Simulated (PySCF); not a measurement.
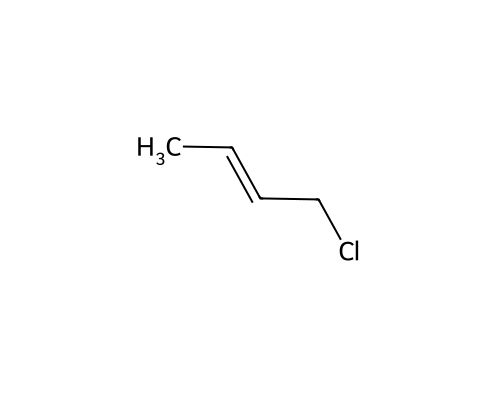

Structural formula above. The geometry was computed by an optimisation with PBE0-D3(BJ)/def2-SVP. No frequency run is at hand to confirm it as a minimum.

Describe the 3D structure.

It has 12 atoms: 4 carbon, 7 hydrogen and 1 chlorine (C4H7Cl). SMILES: `C/C=C/CCl`. It has no ring. Among its groups: alkene, C–Cl bond. The point group is C1. Coordination: 2 C tetrahedral; 2 C trigonal planar.

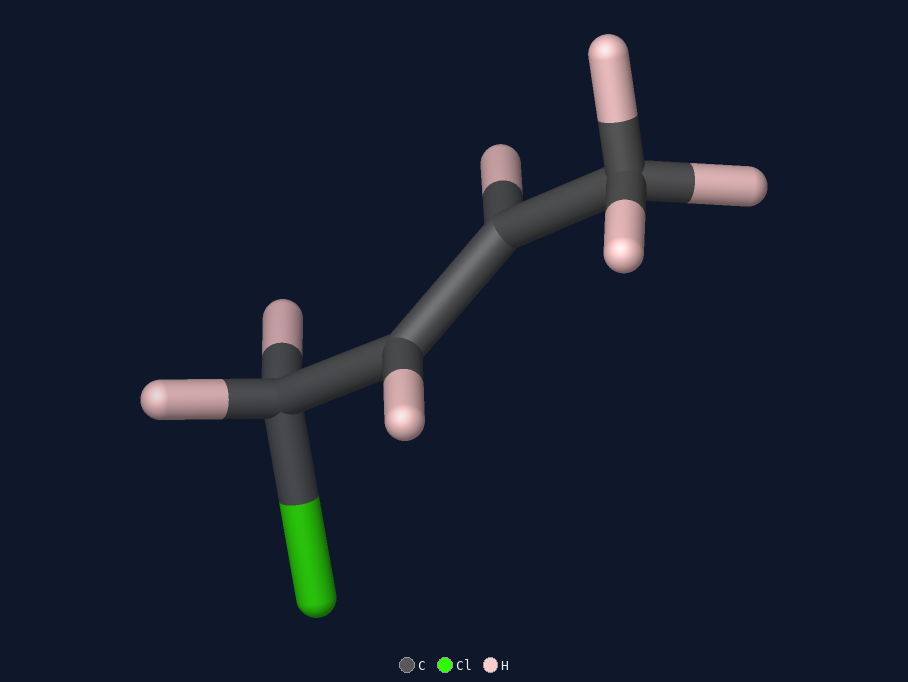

Time and hardware: the PBE0-D3(BJ)/def2-SVP geometry optimisation behind this (12 atoms in its input) took 17 s of wall time on one thread (processor not recorded).
